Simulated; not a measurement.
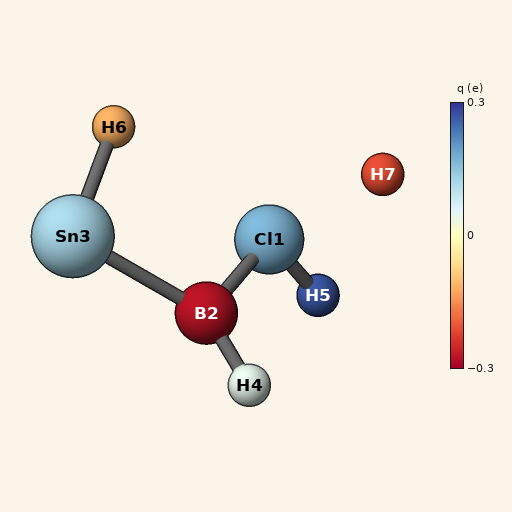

Atoms are coloured by their Mulliken charges. The computed structure is the end point of a PBE0-D4/def2-TZVP optimisation. No frequency run is at hand to confirm it as a minimum. Method: RKS PBE0-D4/def2-TZVP, core potentials on Sn.

> Which atom carries the highest charge (most positive or least negative)?

H5 (0.27 e).

> And the lowest?

B2 (−0.27 e).

Give the Mulliken charges atom by atom.

```csv
atom,value (e)
Cl1,0.17
B2,−0.27
Sn3,0.12
H4,0.05
H5,0.27
H6,−0.11
H7,−0.21
```

Mulliken values depend strongly on the basis set and can even reverse the polarity of a bond.

The PBE0-D4/def2-TZVP run behind this (7 atoms in its input) took 38 s of wall time on 2 threads of Arm Neoverse V2. The host was shared, so the time is rough. The program was a development build.
